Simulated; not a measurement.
**VMo3Se8: from a guess to a relaxed structure**

Aim: relax a trial structure of VMo3Se8 and see where it ends.

Program: an electronic-structure code. Level of theory: DFT PBE, scalar-relativistic, plane waves, PAW. These are calculated values, not measurements.

## Step 1: The system as given

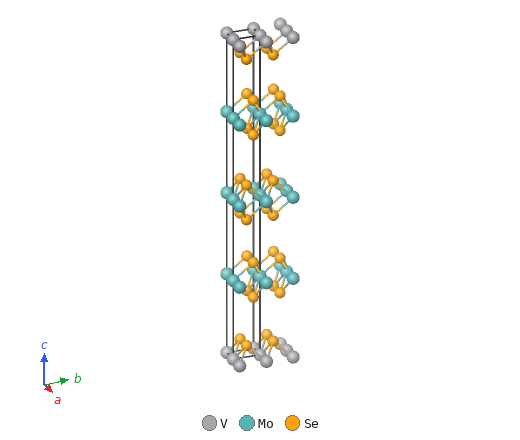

The starting structure, seen slightly off an axis (vanadium grey, molybdenum teal, selenium orange). 2×2×1 cells are drawn. Atoms on the faces are drawn again on the opposite ones.

Structure file:

```cif
data_structure
_symmetry_space_group_name_H-M 'P-6m2'
_symmetry_Int_Tables_number 187
_cell_length_a 3.3248
_cell_length_b 3.3248
_cell_length_c 30.7826
_cell_angle_alpha 90.000
_cell_angle_beta 90.000
_cell_angle_gamma 120.000
_cell_volume 294.69
loop_
_atom_site_label
_atom_site_type_symbol
_atom_site_symmetry_multiplicity
_atom_site_Wyckoff_symbol
_atom_site_fract_x
_atom_site_fract_y
_atom_site_fract_z
_atom_site_occupancy
V1 V 1 a 0.00000 0.00000 0.00000 1
Mo1 Mo 2 g 0.00000 0.00000 0.75384 1
Mo2 Mo 1 b 0.00000 0.00000 0.50000 1
Se1 Se 2 h 0.33333 0.66667 0.80800 1
Se2 Se 2 h 0.33333 0.66667 0.30032 1
Se3 Se 2 i 0.66667 0.33333 0.94795 1
Se4 Se 2 i 0.66667 0.33333 0.44584 1
```

The start is the relaxed end of an invented cell (made as: elements ordered on the sites of the MoSe2 type, V/Mo on Mo (P-6m2, No. 187)), taken up again for a closer look.

## Step 2: A first look at the guess

File input.yaml:

```yaml
crystal:
  lattice:
    - [3.3248091, 0.0, 0.0]
    - [-1.6624046, 2.8793692, 0.0]
    - [0.0, 0.0, 30.7826212]
  atoms:
    - { symbol: V, position: [0.0, 0.0, 0.0], spin: 1.0 }
    - { symbol: Mo, position: [0.0, 0.0, 0.753841] }
    - { symbol: Mo, position: [0.0, 0.0, 0.246159] }
    - { symbol: Mo, position: [0.0, 0.0, 0.5] }
    - { symbol: Se, position: [0.3333333, 0.6666667, 0.807999] }
    - { symbol: Se, position: [0.3333333, 0.6666667, 0.300321] }
    - { symbol: Se, position: [0.6666667, 0.3333333, 0.947949] }
    - { symbol: Se, position: [0.6666667, 0.3333333, 0.44584] }
    - { symbol: Se, position: [0.6666667, 0.3333333, 0.052051] }
    - { symbol: Se, position: [0.6666667, 0.3333333, 0.55416] }
    - { symbol: Se, position: [0.3333333, 0.6666667, 0.699679] }
    - { symbol: Se, position: [0.3333333, 0.6666667, 0.192001] }
basis:
  ecutwfc: 420
kpoints:
  mp_grid: { grid: [6, 6, 1] }
hamiltonian:
  xc: pbe
scf:
  occupations: { method: gaussian, width: 0.1 }
  lower_state_search: "off"
output:
  forces: true
  stress: true
  eigenvalues: true
  populations: true
magnetization:
  spin_polarized: true
```

Run with:

```sh
$ dft run input.yaml --threads 4 --pin off --max-ram 8192MiB --backend cpu --events-out ev --progress --plain --runs-dir out
```

The log of the run, shortened:

```text
Warning: RAYON_NUM_THREADS=4 ignored (pool sized by the plan → 4); use --threads N
[...]
Pseudopotentials: kind: paw
Pseudopotential: V, paw, valence charge 13, recommended cutoff 420 eV (normal), V.paw
Pseudopotential: Mo, paw, valence charge 14, recommended cutoff 420 eV (normal), Mo.paw
Pseudopotential: Se, paw, valence charge 16, recommended cutoff 420 eV (normal), Se.paw
Functional definition: PBE
[...]
Crystal: 12 atoms, lattice volume = 294.693 Å³
Basis set: ecut = 420 eV, 5827 PW (Γ), exchange–correlation on 48×48×432 points (8 copies of the dense FFT grid, shifted against one another)
Bands: 111, of which v1, the nominal top of the filled ones, is band 92 counted from 1 (91 counted from 0)
[...]
--- Stress (GPa, compression-positive) ---
        0.027941       0.000000       0.000000
        0.000000       0.027941       0.000000
        0.000000       0.000000       0.010677
  P = ⅓ Tr σ = 0.0222 GPa (0.222 kbar)
--- Band table (eV; the first three rows and the last of 14) ---
[...]
--- Löwdin populations: 12 sites ---
  site symbol       q [e]    m [muB]
     0      V     12.3596     1.1525
     1     Mo     13.7406     0.0001
     2     Mo     13.7406     0.0001
     3     Mo     13.7408    -0.0001
     4     Se     16.0400     0.0002
     5     Se     16.0455    -0.0000
     6     Se     16.2278    -0.0991
     7     Se     16.0441    -0.0000
     8     Se     16.2278    -0.0991
     9     Se     16.0441    -0.0000
    10     Se     16.0455    -0.0000
    11     Se     16.0400     0.0002
  spilling = 0.003844 (of n_electrons = 183.000000)
```

Run time: 28 s. Hardware: 4 threads of Arm Neoverse V2, shared host; peak memory 1.1 GiB.

By site:

| atom | moment in the atom's sphere (μB) | Löwdin electrons |
| --- | --- | --- |
| V1 | 0.90 | 12.36 |
| Mo2 | 0.00 | 13.74 |
| Mo3 | 0.00 | 13.74 |
| Mo4 | 0.00 | 13.74 |
| Se5 | 0.00 | 16.04 |
| Se6 | 0.00 | 16.05 |
| Se7 | -0.05 | 16.23 |
| Se8 | 0.00 | 16.04 |
| Se9 | -0.05 | 16.23 |
| Se10 | 0.00 | 16.04 |
| Se11 | 0.00 | 16.05 |
| Se12 | 0.00 | 16.04 |

The Löwdin counts miss 0.70 of the 183 electrons, which the atomic orbitals do not span, so they are no charges.

Read-out: pressure 0.0 GPa, largest force 0.02 eV/Å, gap on this mesh 0.19 eV. The relaxation goes to the converged mesh at once.

(Part 1 of 4 ends here.)
